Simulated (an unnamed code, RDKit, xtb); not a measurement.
# C3H10OSi2: ranking a sample of isomers

Which of a sample of isomers of C3H10OSi2 is the most stable in the gas at 298.15 K, and what are its properties? The sample is small against all isomers, and the most stable one of this formula need not be in it.

Plan: many cheap relaxations first (GFN2-xTB), then density-functional screening, relaxation at B3LYP-D3(BJ)/def2-SVP, vibrations (at GFN2-xTB) and a final energy. The numbers are computed, not measured.

## (1) Candidates

Isomers were taken from a list of plausible structures; this is a sample, not all of them. That gives 5 candidates.

| label | SMILES | spin |
| --- | --- | --- |
| c080 | C[SiH2][C@@H]([SiH3])C=O | singlet |
| c423 | C[Si@@H]([SiH3])CC=O | singlet |
| c756 | O=CC[SiH2]C[SiH3] | singlet |
| c851 | C[Si](C)([SiH3])C=O | singlet |
| c881 | C[Si@@H](C=O)C[SiH3] | singlet |

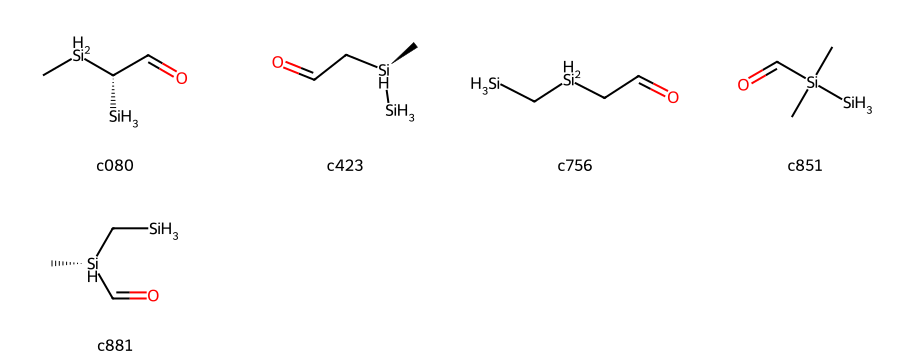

Structural formulas of the candidates.

Candidates are built by distance geometry, with a force field where one applies, in up to four conformers (letters a to d).

## (2) Search with GFN2-xTB

All 17 starts are relaxed the same way. One of them, c881c (taken from a list of positional isomers, embedded by distance geometry and MMFF94), in full:

start.xyz reads:

```xyz
16
c881c
C     -1.041244     1.748484     0.586035
C      1.659050     0.770421    -0.499981
C     -0.829933     0.875246    -2.392990
O      2.306347     0.204690    -1.404129
Si     0.026019     1.625172    -0.917277
Si    -1.300674    -0.845802    -1.977688
H     -2.026824     2.292531     0.283703
H     -0.607123     2.384300     1.315240
H     -1.300188     0.812285     0.986289
H      0.370296     3.026182    -1.333956
H      2.010804     0.794510     0.587779
H     -0.158641     0.881171    -3.281928
H     -1.726227     1.460640    -2.635659
H     -1.969874    -1.464440    -3.164673
H     -2.294278    -0.830382    -0.852315
H     -0.165355    -1.691376    -1.549741
```

Launch:

```sh
$ xtb start.xyz --gfn 2 --opt
```

Log, shortened:

```text
* xtb version 6.7.1
[...]
          :  # basis functions                  46          :
[...]
          :  # electrons                        36          :
[...]
          :  Hamiltonian                  GFN2-xTB          :
[...]
          :  net charge                          0          :
          :  unpaired electrons                  0          :
[...]
   *** convergence criteria satisfied after 14 iterations ***
[...]
   *** GEOMETRY OPTIMIZATION CONVERGED AFTER 26 ITERATIONS ***
[...]
   *** convergence criteria satisfied after 3 iterations ***
[...]
         ::                     SUMMARY                     ::
         :::::::::::::::::::::::::::::::::::::::::::::::::::::
         :: total energy             -18.985990393046 Eh    ::
         :: gradient norm              0.000997962557 Eh/a0 ::
         :: HOMO-LUMO gap              2.507741455387 eV    ::
         ::.................................................::
         :: SCC energy               -19.204651312654 Eh    ::
         :: -> isotropic ES            0.046612075489 Eh    ::
         :: -> anisotropic ES          0.004597603402 Eh    ::
         :: -> anisotropic XC          0.007469779059 Eh    ::
         :: -> dispersion             -0.011617101019 Eh    ::
         :: repulsion energy           0.218660919608 Eh    ::
         :: add. restraining           0.000000000000 Eh    ::
         :: total charge               0.000000000000 e     ::
         :::::::::::::::::::::::::::::::::::::::::::::::::::::
[...]
        18        2.0000           -0.3682760             -10.0213 (HOMO)
        19                         -0.2761182              -7.5136 (LUMO)
[...]
     #   Z          covCN         q      C6AA      α(0)
     1   6 C        3.649    -0.207    24.965     7.177
     2   6 C        2.647     0.097    25.843     8.317
     3   6 C        3.598    -0.245    26.166     7.402
     4   8 O        0.858    -0.332    20.363     6.050
     5  14 Si       3.579     0.450    99.687    19.197
     6  14 Si       3.667     0.454    98.513    19.021
     7   1 H        0.925     0.035     2.521     2.483
     8   1 H        0.925     0.037     2.490     2.468
     9   1 H        0.925     0.041     2.435     2.440
    10   1 H        0.915    -0.076     4.801     3.427
    11   1 H        0.921     0.001     3.041     2.727
    12   1 H        0.925     0.027     2.623     2.533
    13   1 H        0.925     0.020     2.740     2.589
    14   1 H        0.917    -0.103     5.655     3.719
[...]
     #   Z sym  total        # sym  WBO       # sym  WBO       # sym  WBO
 ---------------------------------------------------------------------------
     1   6 C    3.982 --     7 H    0.990     8 H    0.986     9 H    0.983
                             5 Si   0.910
     2   6 C    3.830 --     4 O    1.978    11 H    0.946     5 Si   0.799
     3   6 C    3.969 --    13 H    0.980    12 H    0.978     5 Si   0.937
                             6 Si   0.890
     4   8 O    2.090 --     2 C    1.978
     5  14 Si   3.651 --     3 C    0.937     1 C    0.910    10 H    0.876
                             2 C    0.799
     6  14 Si   3.627 --    16 H    0.901    15 H    0.897    14 H    0.894
                             3 C    0.890
     7   1 H    0.999 --     1 C    0.990
     8   1 H    0.999 --     1 C    0.986
     9   1 H    0.998 --     1 C    0.983
[...]
molecular dipole:
                 x           y           z       tot (Debye)
 q only:       -0.832       0.638       0.133
   full:       -0.649       0.789       0.300       2.706
molecular quadrupole (traceless):
[...]
          | TOTAL ENERGY              -18.985990393046 Eh   |
          | GRADIENT NORM               0.000997962557 Eh/α |
          | HOMO-LUMO GAP               2.507741455387 eV   |
           -------------------------------------------------
[...]
```

## (3) Distinct minima at GFN2-xTB

17 of the 17 relaxations converged; 1 ended on a minimum already found. 16 distinct structures remain:

| label | start | SMILES after | spin | energy (kcal/mol) |
| --- | --- | --- | --- | --- |
| c080c | drawn | C[SiH2][C@@H]([SiH3])C=O | singlet | 0.0 |
| c080b | drawn | C[SiH2][C@@H]([SiH3])C=O | singlet | 0.3 |
| c080a | drawn | C[SiH2][C@@H]([SiH3])C=O | singlet | 0.6 |
| c080d | drawn | C[SiH2][C@@H]([SiH3])C=O | singlet | 0.7 |
| c756c | drawn | O=CC[SiH2]C[SiH3] | singlet | 2.1 |
| c756a | drawn | O=CC[SiH2]C[SiH3] | singlet | 2.7 |
| c756b | drawn | O=CC[SiH2]C[SiH3] | singlet | 3.0 |
| c756d | drawn | O=CC[SiH2]C[SiH3] | singlet | 3.3 |
| c423c | drawn | C[Si@@H]([SiH3])CC=O | singlet | 7.7 |
| c423d | drawn | C[Si@@H]([SiH3])CC=O | singlet | 7.8 |
| c423a | drawn | C[Si@@H]([SiH3])CC=O | singlet | 7.8 |
| c881c | drawn | C[Si@@H](C=O)C[SiH3] | singlet | 19.4 |
| c881b | drawn | C[Si@@H](C=O)C[SiH3] | singlet | 19.8 |
| c881a | drawn | C[Si@@H](C=O)C[SiH3] | singlet | 19.8 |
| c881d | drawn | C[Si@@H](C=O)C[SiH3] | singlet | 20.0 |
| c851a | drawn | C[Si](C)([SiH3])C=O | singlet | 24.8 |

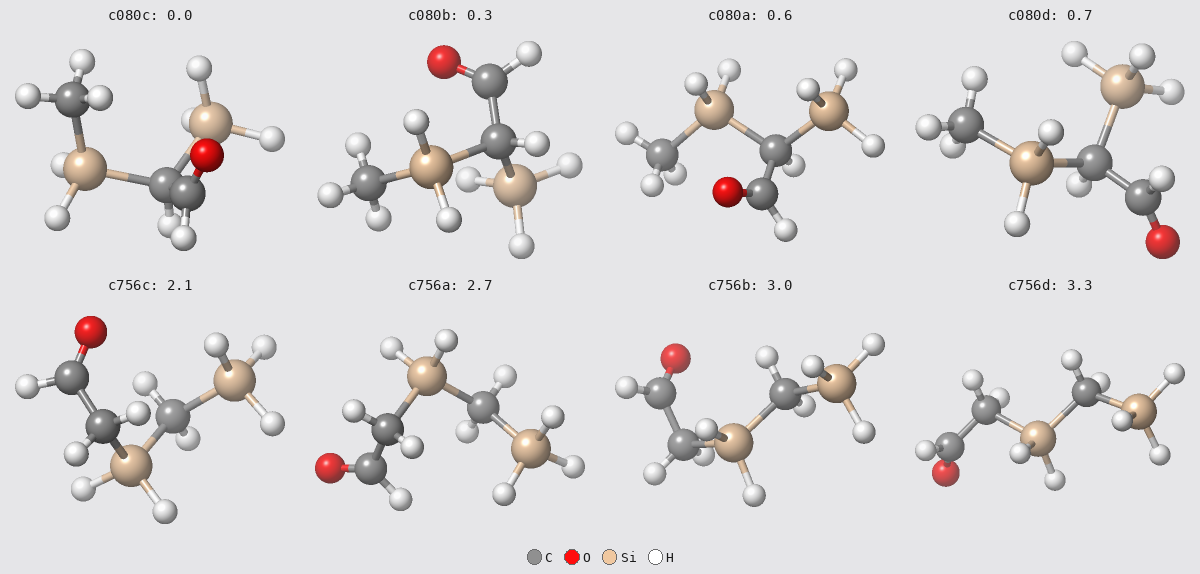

The 8 lowest minima that did not fall apart, with their GFN2-xTB energies in kcal/mol.

## (4) Second filter: single points

A choice of the minima (the low ones first, few conformers of a pattern, up to a cap) and the lowest that fell apart get a single point at r2SCAN-D4/def2-SVP on the tight-binding geometry, and one at HF/STO-3G for comparison. The lowest singlets are also tried as triplets at the same geometry (label ending in t). Within 40 kcal/mol but not screened, among others: c080a, c080d, c756b, c756d, c423a, c881a, c881d. The first, c080c:

input.yaml reads:

```yaml
crystal:
  periodic: [false, false, false]
  atoms:
    - {symbol: C, position_ang: [1.530267, 0.276723, 0.778713]}
    - {symbol: C, position_ang: [-0.762367, -1.121631, -0.832796]}
    - {symbol: C, position_ang: [-1.592753, 0.069066, -0.653807]}
    - {symbol: O, position_ang: [-1.946881, 0.492141, 0.421616]}
    - {symbol: Si, position_ang: [1.069638, -0.527656, -0.869392]}
    - {symbol: Si, position_ang: [-1.150918, -2.319712, 0.606038]}
    - {symbol: H, position_ang: [1.698937, -0.469159, 1.550030]}
    - {symbol: H, position_ang: [2.435226, 0.870351, 0.692306]}
    - {symbol: H, position_ang: [0.733841, 0.930722, 1.123836]}
    - {symbol: H, position_ang: [1.889515, -1.709698, -1.157467]}
    - {symbol: H, position_ang: [1.208838, 0.431682, -1.975767]}
    - {symbol: H, position_ang: [-0.950940, -1.572060, -1.808356]}
    - {symbol: H, position_ang: [-0.721039, -1.782516, 1.890910]}
    - {symbol: H, position_ang: [-2.592171, -2.569053, 0.601184]}
    - {symbol: H, position_ang: [-0.425857, -3.563909, 0.324754]}
    - {symbol: H, position_ang: [-1.878068, 0.605039, -1.583267]}
basis:
  gaussian:
    orbitals: def2-SVP
hamiltonian:
  xc: r2scan
  dispersion: d4
scf:
  lower_state_search: "off"
output: {orbitals: {seedname: orbitals}}
```

Launch:

```sh
$ dft run input.yaml --threads 2 --pin off --max-ram 5220MiB --events-out events.jsonl --progress --plain --runs-dir runs
```

Log, shortened:

```text
Warning: RAYON_NUM_THREADS=2 ignored (pool sized by the plan → 2); use --threads N
Functional definition: r2SCAN
  name "r2SCAN"
[...]
1589 factors; their error is unknown
[...]
mean field -21062.90116916 eV, -774.0473410194 hartree, gradient 4.0e-6 eV, S^2 0.000000; 0 other end points of the search recorded, 0 dependent functions left out
reference -21062.90118101 eV, -774.0473414551 hartree; 32, 32 occupied and 110, 110 virtual orbitals, 1589 factors
Total energy: -21063.01107212 eV, -774.0513798788 hartree
Checks for a lower state left out: stability, starts, cluster_reference, orbital_swaps, neighbouring_geometries, increment
```

Wall time 1.7 s (2 threads of Intel Xeon 6975P-C (Granite Rapids), shared host).

Relative energies in kcal/mol, each column from its lowest structure that stays in one piece:

| label | SMILES | spin | GFN2-xTB | HF/STO-3G | r2SCAN-D4/def2-SVP |
| --- | --- | --- | --- | --- | --- |
| c080c | C[SiH2][C@@H]([SiH3])C=O | singlet | 0.0 | 11.8 | 0.0 |
| c080b | C[SiH2][C@@H]([SiH3])C=O | singlet | 0.3 | 11.4 | 0.2 |
| c756c | O=CC[SiH2]C[SiH3] | singlet | 2.1 | 11.0 | 1.1 |
| c756a | O=CC[SiH2]C[SiH3] | singlet | 2.7 | 10.8 | 2.2 |
| c423d | C[Si@@H]([SiH3])CC=O | singlet | 7.8 | 12.4 | 2.6 |
| c423c | C[Si@@H]([SiH3])CC=O | singlet | 7.7 | 12.6 | 2.8 |
| c851a | C[Si](C)([SiH3])C=O | singlet | 24.8 | 0.0 | 5.1 |
| c881c | C[Si@@H](C=O)C[SiH3] | singlet | 19.4 | 4.5 | 5.6 |
| c881b | C[Si@@H](C=O)C[SiH3] | singlet | 19.8 | 4.8 | 5.9 |
| c756ct | O=CC[SiH2]C[SiH3] | triplet | – | – | 84.0 |
| c080ct | C[SiH2][C@@H]([SiH3])C=O | triplet | – | – | 84.8 |

Measured from c080c, GFN2-xTB misplaces c851a by 20 kcal/mol against r2SCAN-D4/def2-SVP, so minima dropped on its energies alone could hide the lowest isomer.

## (5) Third filter: density-functional geometries

5 candidates are relaxed at B3LYP-D3(BJ)/def2-SVP (chosen among the lowest in one piece, one conformer a pattern). The first, c080c:

Changes to input.yaml since step 4:

```diff
@@ -23,6 +23,7 @@
 hamiltonian:
-  xc: r2scan
-  dispersion: d4
+  xc: {name: B3LYP}
+  dispersion: d3bj
 scf:
-  lower_state_search: "off"
-output: {orbitals: {seedname: orbitals}}
+  lower_state_search: off
+relax:
+  f_tol: 0.006
```

Launch:

```sh
$ dft run input.yaml --threads 2 --pin off --max-ram 5220MiB --events-out events.jsonl --progress --plain --runs-dir runs
```

Log, shortened:

```text
Warning: RAYON_NUM_THREADS=2 ignored (pool sized by the plan → 2); use --threads N
[...]
Functional definition: B3LYP
  name "B3LYP"
[...]
1525 factors; integrals over basis functions are off by at most 6.1e-4 eV
[...]
mean field -21068.58992439 eV, -774.2563989182 hartree, gradient 6.0e-6 eV, S^2 0.000000; 0 other end points of the search recorded, 0 dependent functions left out
[...]
reference -21068.59021691 eV, -774.2564096679 hartree; 32, 32 occupied and 110, 110 virtual orbitals, 1525 factors
relax step   1: F+E_penalty+E_count = -21069.36006413 eV  Δ(F+E_penalty+E_count) = +0.000e0 eV  max|allowed force component| = 5.915e-1 eV/Å  Δτ_max = 0.0000 Å  (15 SCF iters, accepted)
[...]
relax step   4: F+E_penalty+E_count = -21069.45157646 eV  Δ(F+E_penalty+E_count) = -9.515e-3 eV  max|allowed force component| = 1.849e-1 eV/Å  Δτ_max = 0.0337 Å  (20 SCF iters, accepted)
[...]
Atom 7 at     2.506480     0.799039     0.705384 Å, force    -0.001432    -0.000410     0.000401 eV/Å
Atom 8 at     0.771118     1.107930     1.010759 Å, force     0.002592    -0.002185    -0.000199 eV/Å
Atom 9 at     1.896878    -1.756427    -1.049505 Å, force    -0.001275     0.001255     0.000390 eV/Å
Atom 10 at     1.247978     0.381479    -1.986562 Å, force    -0.000004    -0.001369     0.001495 eV/Å
Atom 11 at    -0.935771    -1.553722    -1.796501 Å, force     0.001471    -0.001274     0.001121 eV/Å
Atom 12 at    -0.529095    -1.961503     1.868713 Å, force    -0.000588    -0.000502    -0.001917 eV/Å
Atom 13 at    -2.586953    -2.564872     0.721991 Å, force     0.001277     0.000061    -0.000401 eV/Å
Atom 14 at    -0.492414    -3.664546     0.154878 Å, force    -0.000502     0.002418     0.000399 eV/Å
Atom 15 at    -1.924894     0.624118    -1.614250 Å, force     0.000927    -0.001125     0.000263 eV/Å
Dipole moment:     0.263526    -0.137246    -0.316162 e Å
Checks for a lower state left out: stability, starts, cluster_reference, orbital_swaps, neighbouring_geometries, increment
```

Run time: 35 s. Hardware: 2 threads of Intel Xeon 6975P-C (Granite Rapids), shared host.

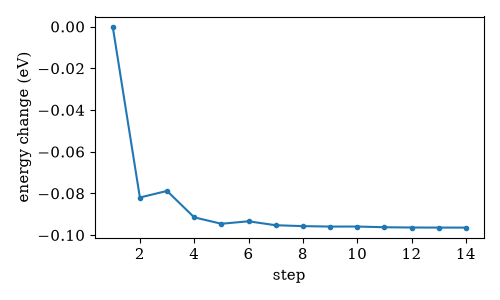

Energy along the run, all evaluated steps.

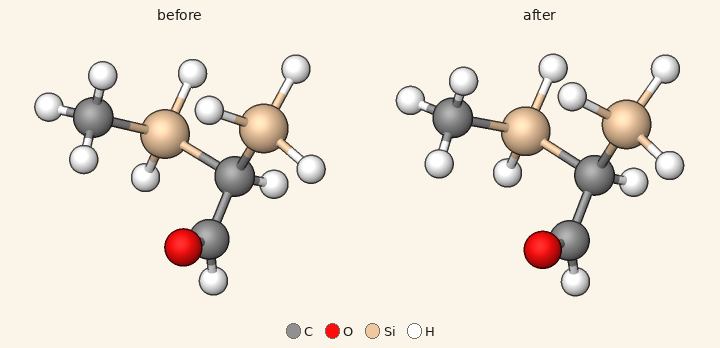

Before and after, at one scale.

After the run. Bond lengths: C2–C3 1.496 Å, C3–O4 1.211 Å, C1–Si5 1.877 Å, C2–Si5 1.921 Å, C2–Si6 1.906 Å, C1–H7 1.101 Å, C1–H8 1.101 Å, C1–H9 1.101 Å, Si5–H10 1.492 Å, Si5–H11 1.494 Å, C2–H12 1.105 Å, Si6–H13 1.487 Å, Si6–H14 1.489 Å, Si6–H15 1.492 Å, C3–H16 1.122 Å. Some angles: C2–C3–O4 124.2°, C3–C2–Si5 108.5°, C3–C2–Si6 111.6°, Si5–C2–Si6 112.0°, C1–Si5–C2 110.7°, C2–C3–H16 115.5°, O4–C3–H16 120.3°, C3–C2–H12 109.9°, Si5–C2–H12 104.6°, Si6–C2–H12 110.0°.

## (6) After refinement

| label | spin | r2SCAN-D4/def2-SVP (kcal/mol) | B3LYP-D3(BJ)/def2-SVP, relaxed (kcal/mol) | time |
| --- | --- | --- | --- | --- |
| c080c | singlet | 0.0 | 0.0 | 35 s |
| c756c | singlet | 1.1 | 1.0 | 60 s |
| c423d | singlet | 2.6 | 1.0 | 43 s |
| c851a | singlet | 5.1 | 4.8 | 42 s |
| c881c | singlet | 5.6 | 5.0 | 42 s |

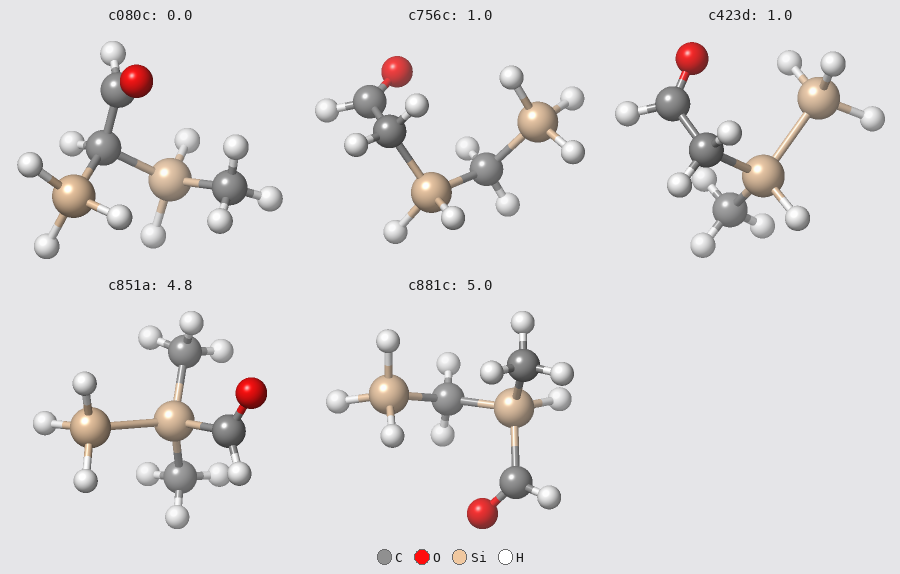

The relaxed structures, with energies at B3LYP-D3(BJ)/def2-SVP in kcal/mol.

## (7) Are they minima? Harmonic frequencies

The lowest few in one piece go on as finalists. In this search the thermal terms come from GFN2-xTB at its own nearest minimum. The first, c080c:

start.xyz reads:

```xyz
16
c080c
C      1.513729     0.327842     0.780180
C     -0.773097    -1.096323    -0.804392
C     -1.634972     0.117015    -0.656274
O     -1.990600     0.573494     0.407776
Si     1.065153    -0.538533    -0.823737
Si    -1.118375    -2.374388     0.567475
H      1.530103    -0.380273     1.622602
H      2.506480     0.799039     0.705384
H      0.771118     1.107930     1.010759
H      1.896878    -1.756427    -1.049505
H      1.247978     0.381479    -1.986562
H     -0.935771    -1.553722    -1.796501
H     -0.529095    -1.961503     1.868713
H     -2.586953    -2.564872     0.721991
H     -0.492414    -3.664546     0.154878
H     -1.924894     0.624118    -1.614250
```

Launch:

```sh
$ xtb start.xyz --gfn 2 --ohess tight
```

Log, shortened:

```text
* xtb version 6.7.1
[...]
          :  # basis functions                  46          :
[...]
          :  # electrons                        36          :
[...]
          :  Hamiltonian                  GFN2-xTB          :
[...]
          :  net charge                          0          :
          :  unpaired electrons                  0          :
[...]
   *** convergence criteria satisfied after 13 iterations ***
[...]
   *** GEOMETRY OPTIMIZATION CONVERGED AFTER 18 ITERATIONS ***
[...]
   *** convergence criteria satisfied after 3 iterations ***
[...]
         ::                     SUMMARY                     ::
         :::::::::::::::::::::::::::::::::::::::::::::::::::::
         :: total energy             -19.016941325210 Eh    ::
         :: gradient norm              0.000179431478 Eh/a0 ::
         :: HOMO-LUMO gap              3.757554861709 eV    ::
         ::.................................................::
         :: SCC energy               -19.237065644741 Eh    ::
         :: -> isotropic ES            0.053432451375 Eh    ::
         :: -> anisotropic ES          0.005146296354 Eh    ::
         :: -> anisotropic XC          0.005573609260 Eh    ::
         :: -> dispersion             -0.012419319198 Eh    ::
         :: repulsion energy           0.220124319531 Eh    ::
         :: add. restraining           0.000000000000 Eh    ::
         :: total charge              -0.000000000000 e     ::
         :::::::::::::::::::::::::::::::::::::::::::::::::::::
[...]
        18        2.0000           -0.3863516             -10.5132 (HOMO)
        19                         -0.2482637              -6.7556 (LUMO)
[...]
molecular dipole:
                 x           y           z       tot (Debye)
 q only:        1.022      -0.754      -0.409
   full:        0.755      -0.410      -0.595       2.658
molecular quadrupole (traceless):
[...]
          | TOTAL ENERGY              -19.016941325217 Eh   |
          | TOTAL ENTHALPY            -18.893608960783 Eh   |
          | TOTAL FREE ENERGY         -18.940153502633 Eh   |
          | GRADIENT NORM               0.000179599799 Eh/α |
[...]
```

## (8) Thermal terms of the finalists

As xtb prints them, at 298.15 K, with its own treatment of low modes:

| label | SMILES | spin | lowest mode (cm⁻¹) | zero-point (kcal/mol) | G − E (kcal/mol) |
| --- | --- | --- | --- | --- | --- |
| c080c | C[SiH2][C@@H]([SiH3])C=O | singlet | 52 | 70.3 | 48.2 |
| c756c | O=CC[SiH2]C[SiH3] | singlet | 44 | 70.6 | 48.5 |
| c423d | C[Si@@H]([SiH3])CC=O | singlet | 57 | 71.9 | 49.8 |
| c851a | C[Si](C)([SiH3])C=O | singlet | 9i | 72.0 | 48.3 |
| c881c | C[Si@@H](C=O)C[SiH3] | singlet | 46 | 71.0 | 48.3 |

c851a keeps an imaginary mode, a small one that points to a nearly free motion; the harmonic terms are rough for it.

## (9) The final energy

Each finalist gets a single point at CCSD(T)/def2-SVP + MP2/def2-TZVPP - MP2/def2-SVP.

c080c, CCSD(T)/def2-SVP:

input.yaml reads:

```yaml
crystal:
  periodic: [false, false, false]
  atoms:
    - {symbol: C, position_ang: [1.513729, 0.327842, 0.780180]}
    - {symbol: C, position_ang: [-0.773097, -1.096323, -0.804392]}
    - {symbol: C, position_ang: [-1.634972, 0.117015, -0.656274]}
    - {symbol: O, position_ang: [-1.990600, 0.573494, 0.407776]}
    - {symbol: Si, position_ang: [1.065153, -0.538533, -0.823737]}
    - {symbol: Si, position_ang: [-1.118375, -2.374388, 0.567475]}
    - {symbol: H, position_ang: [1.530103, -0.380273, 1.622602]}
    - {symbol: H, position_ang: [2.506480, 0.799039, 0.705384]}
    - {symbol: H, position_ang: [0.771118, 1.107930, 1.010759]}
    - {symbol: H, position_ang: [1.896878, -1.756427, -1.049505]}
    - {symbol: H, position_ang: [1.247978, 0.381479, -1.986562]}
    - {symbol: H, position_ang: [-0.935771, -1.553722, -1.796501]}
    - {symbol: H, position_ang: [-0.529095, -1.961503, 1.868713]}
    - {symbol: H, position_ang: [-2.586953, -2.564872, 0.721991]}
    - {symbol: H, position_ang: [-0.492414, -3.664546, 0.154878]}
    - {symbol: H, position_ang: [-1.924894, 0.624118, -1.614250]}
basis:
  gaussian:
    orbitals: def2-SVP
correlation:
  method: ccsd_t
  frozen_orbitals: {O: 1, Si: 5, H: 0, C: 1}
```

Launch:

```sh
$ dft run input.yaml --threads 2 --pin off --max-ram 5220MiB --events-out events.jsonl --progress --plain --runs-dir runs
```

Log, shortened:

```text
Warning: RAYON_NUM_THREADS=2 ignored (pool sized by the plan → 2); use --threads N
Functional definition: HF
  name "HF"
[...]
1417 factors; integrals over basis functions are off by at most 1.3e-3 eV
[...]
mean field -21002.56196036 eV, -771.8299159955 hartree, gradient 3.1e-6 eV, S^2 0.000000; 0 other end points of the search recorded, 0 dependent functions left out
14 core orbitals not correlated: weight in the atoms' cores, before any rotation towards them, 1.000 or more for the frozen orbitals, at most 0.000 for the correlated occupied ones
reference -21002.56196036 eV, -771.8299159955 hartree; 18, 18 occupied and 110, 110 virtual orbitals, 1417 factors
second order -21.81183643 eV of doubles, -0.00000000 eV of singles
cycle   1  -22.94361908 eV  change    -1.1e0 eV  update   1.2e-1
[...]
cycle   9  -23.82327037 eV  change   -4.0e-5 eV  update   4.5e-5
perturbative correction -0.75579553 eV, -0.0277749734 hartree
Total energy: -21027.14102627 eV, -772.7331800072 hartree
```

Wall time 12 s (2 threads of Intel Xeon 6975P-C (Granite Rapids), shared host); peak memory 1.1 GiB.

(Continued in part 2 of 2.)
